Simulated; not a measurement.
# 4 CH3CH2OH in a periodic box: molecular dynamics, part 2 of 3

Aim: see how the packed molecules move, order and perhaps react. The start is relaxed first. Runs: 20 steps of 0.75 fs under a Langevin thermostat at 500 K; 30 steps of 0.5 fs at constant energy, with velocities drawn for 500 K. The molecules were packed at random to 0.717 g/cm³.

DFT r2SCAN+D3(BJ), plane waves, PAW, scalar-relativistic, no spin polarisation.

### 5 The log goes on: dynamics from the start

Output, continued, cut to the lines that bear on the results:

```text
[...]
md step     3: t =     2.25 fs  T =   344.1 K  F+E_penalty+E_count = -4673.09043159 eV  E_kin = 1.601035 eV  (8 SCF iters)
[...]
md step     7: t =     5.25 fs  T =   315.1 K  F+E_penalty+E_count = -4672.79776377 eV  E_kin = 1.466342 eV  (6 SCF iters)
[...]
md step    11: t =     8.25 fs  T =   250.8 K  F+E_penalty+E_count = -4672.43579012 eV  E_kin = 1.167187 eV  (6 SCF iters)
[...]
  atom   6  H     -0.11057634    -0.54963733    -0.67371955
  atom   7  H      0.33570827    -0.50096426    -0.04236469
  atom   8  H      0.18628980     0.86842638     0.31303284
[...]
--- MD trajectory: 20 steps, t = 0.0 → 15.0 fs ---
  final state: T = 373.9 K   F+E_penalty+E_count = -4672.86502809 eV   E_kin = 1.739826 eV
settings of this run that can trade accuracy for cost: accuracy: low. Do not mix this run's numbers with those of runs without the same settings; the input reference describes each key
```

It took 7.5 min on 1 thread of Arm Neoverse V1, shared host; peak memory 0.84 GiB.

### 6 Frames and traces

Every step; energies are changes from step 0; msd is the mean square displacement from the start, the centre of mass held:

```csv
time (fs),T (K),potential energy change (meV/atom),msd H (Å²),msd C (Å²),msd O (Å²)
0.0,486,0.0,0.000,0.000,0.000
0.8,452,2.8,0.001,0.000,0.000
1.5,392,10.0,0.002,0.000,0.000
2.2,344,17.8,0.004,0.001,0.000
3.0,322,22.3,0.006,0.001,0.001
3.8,308,23.8,0.008,0.002,0.001
4.5,313,24.3,0.011,0.002,0.002
5.2,315,25.9,0.013,0.003,0.002
6.0,299,29.3,0.015,0.004,0.003
6.8,266,33.3,0.017,0.005,0.003
7.5,250,36.2,0.019,0.006,0.004
8.2,251,35.9,0.020,0.007,0.005
9.0,297,32.1,0.021,0.007,0.005
9.8,360,26.5,0.022,0.008,0.006
10.5,391,21.9,0.024,0.009,0.007
11.2,402,20.2,0.027,0.010,0.008
12.0,397,21.1,0.030,0.011,0.009
12.8,387,23.0,0.034,0.012,0.010
13.5,368,24.2,0.039,0.012,0.011
14.2,366,24.2,0.043,0.013,0.012
15.0,374,24.0,0.048,0.014,0.014
```

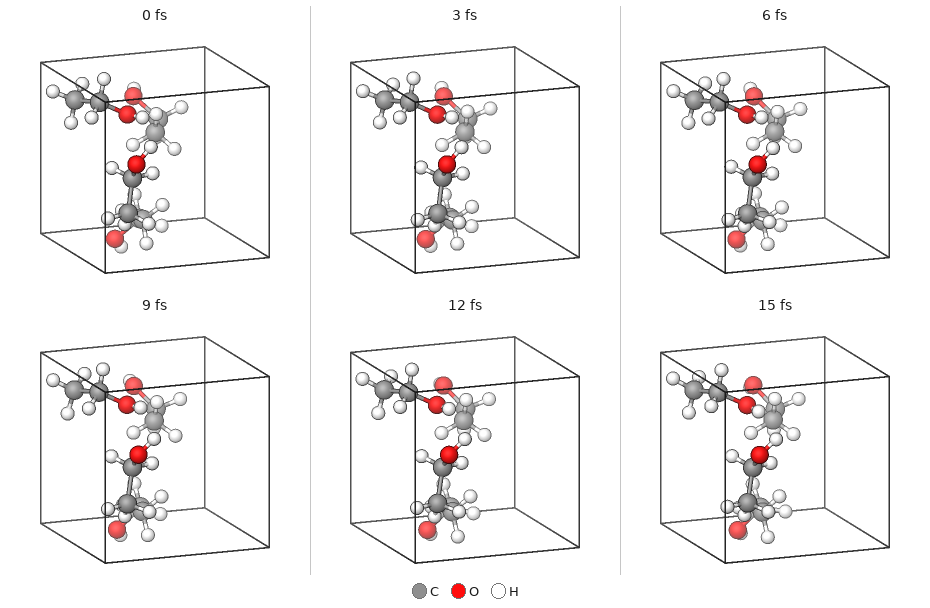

The system at six times, viewed slightly off an axis. Each atom of the cell is drawn once. Atoms are followed across the cell's faces. Sticks are the contacts of the first frame, kept unless stretched by 40 %.

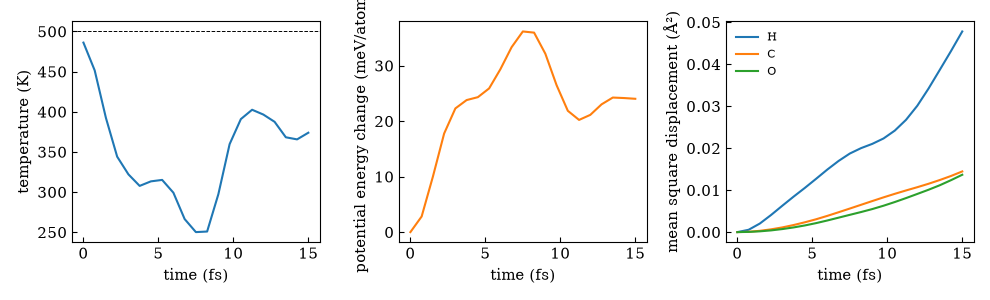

Traces against time; each panel has its own scale. The dashed line is the set temperature.

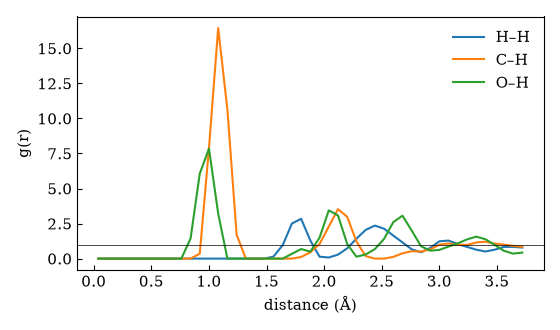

Pair distribution functions over the second half of the run, in bins of 0.08 Å, lightly smoothed, out to 3.8 Å.

First peaks of g(r) (not always the tallest), and, where a minimum follows, the mean number of second-named atoms round a first-named one up to the next minimum:

```csv
pair,peak (Å),height,minimum (Å),neighbours
H–H,1.80,2.8,2.04,1.3
C–H,1.08,16.5,1.32,2.5
O–H,1.00,7.9,1.16,1.0
```

### 7 Snapshots as a file

Positions (Å) and forces (eV/Å):

```xyz
36
Lattice="7.529 0.000 0.000 0.000 7.529 0.000 0.000 0.000 7.529" Properties=species:S:1:pos:R:3:forces:R:3 pbc="T T T" time_fs=5.2 T=315 dE=0.9322
C     2.424    0.388    6.266   -0.472    1.287    1.074
C     3.782    0.997    6.449    0.157   -0.996   -0.884
O     3.855    2.245    5.791    0.428    0.384    0.067
H     4.777    2.545    5.859   -0.409   -0.113   -0.101
H     4.008    1.094    7.510    0.260   -0.092    0.112
H     4.415    0.257    5.943    0.925    0.279    0.380
H     2.411   -0.580    6.748   -0.194   -0.179    0.447
H     1.758    1.121    6.771   -0.403   -0.919   -0.586
H     2.180    0.217    5.234   -0.254    0.352   -0.467
C     6.673    1.154    2.179   -0.347    1.031    1.379
C     6.248    1.540    3.655    0.408   -0.384   -1.295
O     7.358    1.338    4.491    1.126   -0.529    0.259
H     7.560    1.953    5.218   -0.829    0.207   -0.432
H     5.926    2.583    3.645   -0.227   -0.043    0.128
H     5.449    0.877    3.987   -0.408    0.203   -0.016
H     5.890    1.316    1.449   -0.352    0.095    0.044
H     7.475    1.839    1.938    0.341   -0.073   -0.266
H     7.008    0.138    2.080    0.250   -0.452    0.194
C     7.793    4.920    3.970    1.161   -0.854    1.065
C     6.484    5.542    4.171   -2.058    1.856   -1.153
O     5.639    4.815    5.027   -0.146   -1.775    1.692
H     4.703    5.032    5.140    0.587    0.578   -0.681
H     6.616    6.557    4.542    0.173    0.205    0.286
H     5.909    5.671    3.244    0.351   -0.074   -0.364
H     8.424    5.593    3.406    0.003    0.102   -0.421
H     8.289    4.859    4.968   -0.223   -0.368   -0.715
H     7.761    3.925    3.497    0.077    0.360    0.265
C     1.616    3.838    0.466    1.098   -0.886    0.644
C     0.207    4.267    0.251   -1.286    0.500   -2.239
O    -0.348    3.398   -0.782    0.087   -0.838    0.639
H    -1.053    3.861   -1.260    0.111    0.396    0.006
H    -0.477    4.304    1.112    0.493   -0.379    0.160
H     0.095    5.263   -0.246    0.710   -0.144    0.801
H     2.169    4.499    1.107   -0.020    0.498    0.708
H     1.755    2.818    0.903   -0.575    0.735   -0.199
H     2.250    3.814   -0.420   -0.540    0.031   -0.530
36
Lattice="7.529 0.000 0.000 0.000 7.529 0.000 0.000 0.000 7.529" Properties=species:S:1:pos:R:3:forces:R:3 pbc="T T T" time_fs=9.8 T=360 dE=0.9532
C     2.404    0.384    6.267   -1.802    0.460   -0.377
C     3.733    0.991    6.429    1.832   -1.340   -0.430
O     3.840    2.238    5.783   -0.543    0.157   -0.036
H     4.760    2.481    5.839    0.439    0.258   -0.075
H     3.997    1.061    7.488    0.027    0.123    0.099
H     4.453    0.261    5.956   -0.092    0.614    0.480
H     2.346   -0.573    6.792    0.010    0.162    0.116
H     1.672    1.105    6.720    0.139   -0.897   -0.607
H     2.159    0.176    5.194    0.039    0.456    0.882
C     6.698    1.131    2.191   -0.212    0.516    1.024
C     6.277    1.533    3.665   -0.460    0.453   -1.297
O     7.389    1.375    4.486    1.236   -1.073    0.091
H     7.636    1.996    5.182   -0.922    0.516   -0.162
H     5.895    2.579    3.658    0.202   -0.498   -0.019
H     5.457    0.892    4.011   -0.046    0.043   -0.018
H     5.916    1.322    1.432    0.183   -0.283    0.556
H     7.510    1.820    1.961    0.204   -0.270   -0.224
H     7.062    0.084    2.142   -0.248    0.647    0.015
C     7.812    4.881    4.014    0.266    1.377   -0.955
C     6.476    5.493    4.171   -0.433    2.317   -0.321
O     5.614    4.817    5.041   -0.221   -1.428    1.240
H     4.675    5.015    4.996    0.287    0.374   -0.442
H     6.652    6.534    4.547   -0.211   -0.544   -0.168
H     6.005    5.602    3.213   -0.428    0.028   -0.729
H     8.411    5.626    3.429   -0.406   -0.841    0.219
H     8.244    4.835    4.958    1.057   -0.303    1.660
H     7.826    3.914    3.580   -0.002   -0.895   -0.589
C     1.612    3.823    0.422    0.988    2.444    1.304
C     0.191    4.290    0.253   -0.703   -1.189   -1.284
O    -0.344    3.432   -0.798   -0.169   -0.540    0.432
H    -1.088    3.876   -1.238    0.172    0.258    0.047
H    -0.496    4.275    1.113    0.553   -0.341    0.194
H     0.105    5.269   -0.167    0.465    1.079    0.030
H     2.186    4.465    1.162   -0.711   -0.419   -0.772
H     1.750    2.856    0.800   -0.392   -1.574    0.530
H     2.171    3.854   -0.502   -0.097    0.150   -0.414
36
Lattice="7.529 0.000 0.000 0.000 7.529 0.000 0.000 0.000 7.529" Properties=species:S:1:pos:R:3:forces:R:3 pbc="T T T" time_fs=15.0 T=374 dE=0.8649
C     2.365    0.387    6.259   -0.677   -0.449    0.209
C     3.713    0.963    6.412    0.735    0.820    0.423
O     3.815    2.251    5.761    1.731   -0.364    0.244
H     4.802    2.397    5.696   -1.744    0.075    0.013
H     3.976    1.012    7.454   -0.046    0.652    0.902
H     4.520    0.332    6.054   -0.111   -0.550   -0.674
H     2.247   -0.529    6.824    0.336   -0.501   -0.042
H     1.504    0.956    6.578    0.186    0.868    0.313
H     2.183    0.221    5.236   -0.359   -0.558   -1.342
C     6.739    1.129    2.241    0.064    0.087    0.777
C     6.316    1.528    3.657   -0.175   -0.277   -0.793
O     7.435    1.406    4.485    0.776    0.137    0.674
H     7.499    2.136    5.121   -0.132   -0.153   -0.048
H     5.888    2.520    3.669    0.063    0.617   -0.076
H     5.530    0.891    4.037   -0.475   -0.462   -0.040
H     5.963    1.286    1.508   -0.289    0.035   -0.203
H     7.604    1.735    1.990    0.093    0.016   -0.224
H     7.042    0.082    2.233    0.027   -0.004   -0.085
C     7.824    4.836    4.058   -0.465   -1.414    0.976
C     6.459    5.475    4.167    0.328    0.058   -1.089
O     5.582    4.806    5.069   -0.728   -0.098   -0.597
H     4.693    5.017    4.753    0.119   -0.289    0.519
H     6.654    6.465    4.557   -0.161    0.602    0.009
H     6.017    5.577    3.129    0.131   -0.195    1.102
H     8.353    5.560    3.485    0.972    0.246   -0.545
H     8.253    4.748    5.089   -0.121    0.096   -1.041
H     7.852    3.808    3.585   -0.105    1.212    0.412
C     1.621    3.823    0.398   -1.364   -0.774   -0.533
C     0.163    4.310    0.222    1.573    0.320   -0.585
O    -0.336    3.461   -0.818   -0.936    0.748    0.176
H    -1.129    3.909   -1.180    0.327   -0.266   -0.028
H    -0.406    4.174    1.133   -0.317    0.087    0.260
H     0.189    5.442   -0.058   -0.306   -1.765    0.212
H     2.098    4.412    1.151    0.693    0.340    0.310
H     1.634    2.738    0.692   -0.023    1.067   -0.214
H     2.055    3.896   -0.611    0.383    0.036    0.632
```

Reading of run 1. Against a set 500 K the second half averages 349 K, going from 250 to 374 K over that half; 26 meV/atom has gone into potential energy, and a thermostat that acts over some 50 fs has not made it up in 15 fs. Over the second half H atoms stand 0.2 Å (root mean square) from where they began, and the farthest move is 0.4 Å.

### 8 Run 2

30 steps of 0.5 fs at constant energy, with velocities drawn for 500 K, starting from the last frame of an earlier run, with new velocities.

File input.yaml:

```yaml
accuracy: low
crystal:
  lattice:
    - [7.529072, 0.0, 0.0]
    - [0.0, 7.529072, 0.0]
    - [0.0, 0.0, 7.529072]
  atoms:
    - { symbol: C, position: [0.31417585, 0.05144143, 0.83133344] }
    - { symbol: C, position: [0.49309549, 0.12791237, 0.85163132] }
    - { symbol: O, position: [0.50664172, 0.298948, 0.76511377] }
    - { symbol: H, position: [0.63783279, 0.31839829, 0.7565901] }
    - { symbol: H, position: [0.5281137, 0.13446615, 0.99008401] }
    - { symbol: H, position: [0.60037284, 0.04404886, 0.80413912] }
    - { symbol: H, position: [0.29844473, -0.0702382, 0.90629748] }
    - { symbol: H, position: [0.19978467, 0.12691195, 0.87370014] }
    - { symbol: H, position: [0.28998526, 0.02937252, 0.69540024] }
    - { symbol: C, position: [0.89504372, 0.14991947, 0.29765429] }
    - { symbol: C, position: [0.83893689, 0.20295565, 0.48577035] }
    - { symbol: O, position: [0.98746274, 0.18676984, 0.59571439] }
    - { symbol: H, position: [0.9959594, 0.28371638, 0.68020566] }
    - { symbol: H, position: [0.781996, 0.33464937, 0.48727002] }
    - { symbol: H, position: [0.7344673, 0.11829382, 0.53612726] }
    - { symbol: H, position: [0.79195791, 0.17081589, 0.20034455] }
    - { symbol: H, position: [1.00988655, 0.23049223, 0.26434877] }
    - { symbol: H, position: [0.93536206, 0.01087504, 0.29662072] }
    - { symbol: C, position: [1.03919454, 0.64228088, 0.53902916] }
    - { symbol: C, position: [0.85791387, 0.72721741, 0.55345386] }
    - { symbol: O, position: [0.74137216, 0.63834822, 0.67323432] }
    - { symbol: H, position: [0.62327135, 0.66630958, 0.63125262] }
    - { symbol: H, position: [0.88384375, 0.85868488, 0.6052256] }
    - { symbol: H, position: [0.79915517, 0.74073104, 0.41555629] }
    - { symbol: H, position: [1.10942505, 0.73851038, 0.46286482] }
    - { symbol: H, position: [1.09620542, 0.63062988, 0.67589211] }
    - { symbol: H, position: [1.04293932, 0.50580079, 0.47615612] }
    - { symbol: C, position: [0.21533646, 0.50779752, 0.05282484] }
    - { symbol: C, position: [0.02166301, 0.57240211, 0.02942616] }
    - { symbol: O, position: [-0.04462412, 0.45967085, -0.10861258] }
    - { symbol: H, position: [-0.14993554, 0.51921398, -0.15670176] }
    - { symbol: H, position: [-0.05394986, 0.5544371, 0.15052421] }
    - { symbol: H, position: [0.0251463, 0.72274408, -0.00768039] }
    - { symbol: H, position: [0.27865094, 0.58596801, 0.15284501] }
    - { symbol: H, position: [0.21704464, 0.36362649, 0.09186264] }
    - { symbol: H, position: [0.27300838, 0.51739393, -0.08120322] }
basis:
  ecutwfc: 500.0
kpoints:
  mp_grid: { grid: [1, 1, 1] }
hamiltonian:
  xc: r2scan
  dispersion: d3bj
scf:
  occupations: { method: fermi_dirac, width: 0.05 }
  lower_state_search: "off"
md:
  timestep: 0.5
  n_steps: 30
  ensemble: nve
  temperature: 500.0
  initial_velocities: maxwell_boltzmann
  seed: 26304
```

Command:

```
$ dft run input.yaml --threads 1 --pin off --max-ram 3072MiB --backend cpu --events-out ev --progress --plain --runs-dir out
```

Standard output, cut to the lines that bear on the results:

```text
Warning: md: disabling space-group detection — thermal motion breaks the input geometry's symmetry, so no spatial operation reduces the k-mesh or symmetrises the density; time reversal is kept, so that k and −k are solved as one point where they differ and the mesh holds both, and exact [...]
Warning: the engine holds no damping parameters fitted to this dispersion correction and functional, so the run takes those fitted to r2scan beside the three-body term, which d3bj leaves out (hamiltonian.dispersion, under Limitations)
settings of this run that can trade accuracy for cost: accuracy: low. Do not mix this run's numbers with those of runs without the same settings; the input reference describes each key
[...]
Warning: RAYON_NUM_THREADS=1 ignored (pool sized by the plan → 1); use --threads N
[...]
Bands: 76, of which v1, the nominal top of the filled ones, is band 40 counted from 1 (39 counted from 0)
[... 1 set-up line as earlier in the session ...]
k-points: 1
[...]
SCF iter   1: F=-4672.755930 eV  HF=-4673.483935 eV  |F-HF|=7.28e-1  |Δ(HF+E_count)|=         —  Δρ=6.08e-3  dr2=2.40e-1  dr2_τ=2.32e0  ethr=1.77e-3  ⟨swp⟩=6.0  Hψ=363  notcnv=0  defer=8
[...]
md step     0: t =     0.00 fs  T =   500.0 K  F+E_penalty+E_count = -4672.86502805 eV  E_kin = 2.262050 eV  conserved = -4670.60297807 eV  (9 SCF iters)
[...]
md step     6: t =     3.00 fs  T =   401.8 K  F+E_penalty+E_count = -4672.41669431 eV  E_kin = 1.817764 eV  conserved = -4670.59893013 eV  (4 SCF iters)
[...]
md step     7: t =     3.50 fs  T =   391.4 K  F+E_penalty+E_count = -4672.37002340 eV  E_kin = 1.770556 eV  conserved = -4670.59946693 eV  (4 SCF iters)
[...]
```

### 9 The log goes on: dynamics from the last frame of the run before

The log, continued, cut to the lines that bear on the results:

```text
md step     8: t =     4.00 fs  T =   379.9 K  F+E_penalty+E_count = -4672.31795756 eV  E_kin = 1.718695 eV  conserved = -4670.59926241 eV  (4 SCF iters)
[...]
md step    13: t =     6.50 fs  T =   315.5 K  F+E_penalty+E_count = -4672.02449116 eV  E_kin = 1.427513 eV  conserved = -4670.59697849 eV  (4 SCF iters)
[...]
  atom   7  H     -0.36491797     0.04263268    -0.47903360
  atom   8  H      0.53970986    -0.46821291     0.34441775
[...]
--- MD trajectory: 30 steps, t = 0.0 → 15.0 fs ---
  final state: T = 411.4 K   F+E_penalty+E_count = -4672.45982970 eV   E_kin = 1.861334 eV
  conserved energy: peak-to-peak 7.179e-3 eV (1.994e-4 eV/atom) over 15.0 fs
settings of this run that can trade accuracy for cost: accuracy: low. Do not mix this run's numbers with those of runs without the same settings; the input reference describes each key
```

It took 8.4 min on 1 thread of Arm Neoverse V1, shared host; peak memory 0.86 GiB.

### 10 What the atoms did

One step in 2; energies are changes from step 0; msd is the mean square displacement from the start, the centre of mass held:

```csv
time (fs),T (K),potential energy change (meV/atom),total energy change (meV/atom),msd H (Å²),msd C (Å²),msd O (Å²)
0.0,500,0.0,0.00,0.000,0.000,0.000
1.0,474,3.3,0.07,0.001,0.000,0.000
2.0,429,9.1,0.16,0.005,0.000,0.000
3.0,402,12.5,0.11,0.010,0.001,0.000
4.0,380,15.2,0.10,0.015,0.001,0.001
5.0,355,18.4,0.11,0.021,0.002,0.001
6.0,327,21.9,0.13,0.027,0.003,0.001
7.0,311,24.0,0.20,0.031,0.004,0.002
8.0,331,21.4,0.17,0.035,0.005,0.002
9.0,373,16.1,0.07,0.038,0.006,0.003
10.0,399,12.8,0.09,0.042,0.007,0.003
11.0,413,11.1,0.15,0.046,0.008,0.004
12.0,437,8.0,0.09,0.052,0.009,0.005
13.0,451,6.2,0.06,0.059,0.010,0.006
14.0,439,7.7,0.08,0.066,0.011,0.007
15.0,411,11.3,0.12,0.074,0.012,0.008
```

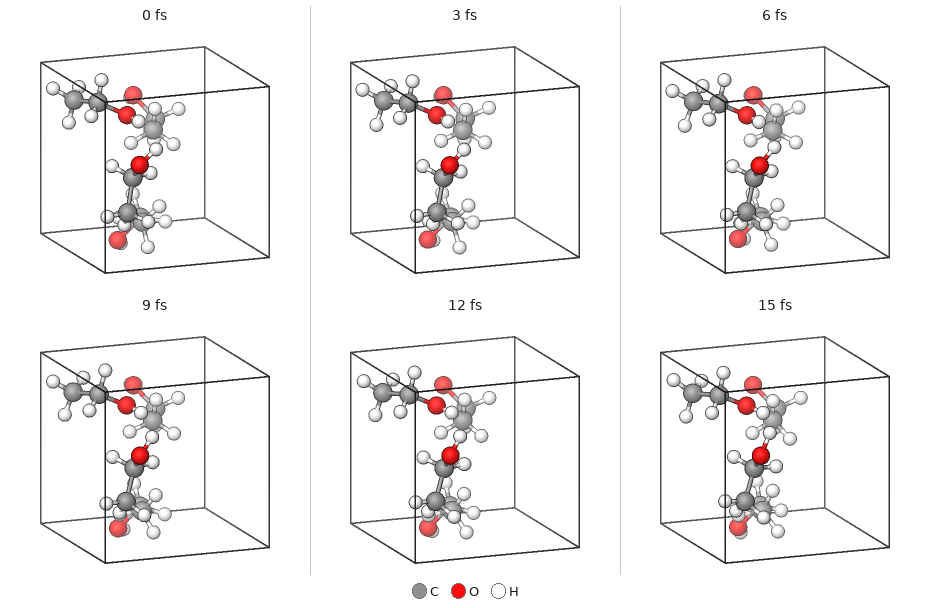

The system at six times, viewed slightly off an axis. Each atom of the cell is drawn once. Atoms are followed across the cell's faces. Sticks are the contacts of the first frame, kept unless stretched by 40 %.

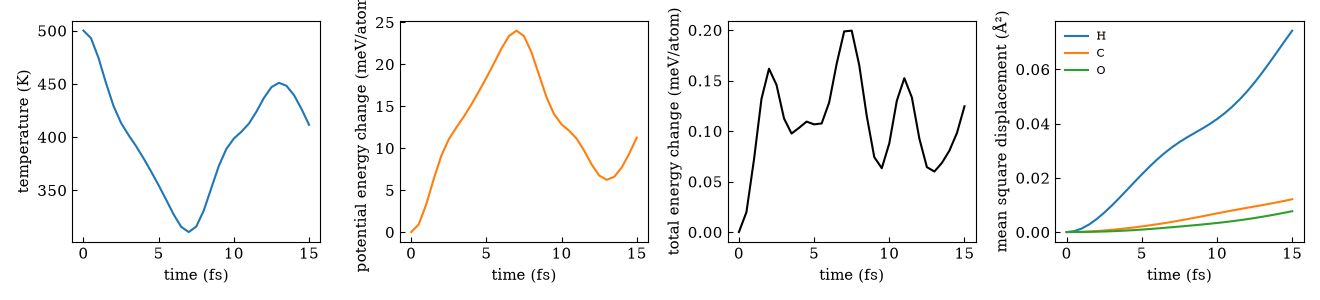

Traces against time; each panel has its own scale.

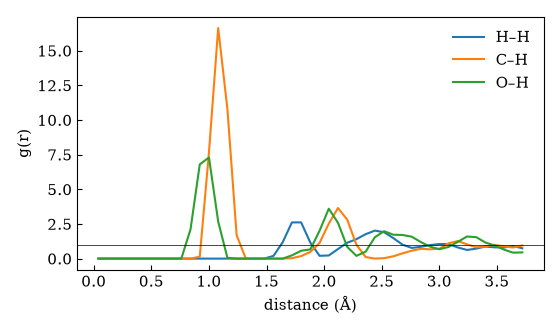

Pair distribution functions over the second half of the run, in bins of 0.08 Å, lightly smoothed, out to 3.8 Å.

First peaks of g(r) (not always the tallest), and, where a minimum follows, the mean number of second-named atoms round a first-named one up to the next minimum:

```csv
pair,peak (Å),height,minimum (Å),neighbours
H–H,1.80,2.6,1.96,1.3
C–H,1.08,16.6,1.32,2.5
O–H,1.00,7.3,1.24,1.0
```

(Part 2 of 3 ends here.)
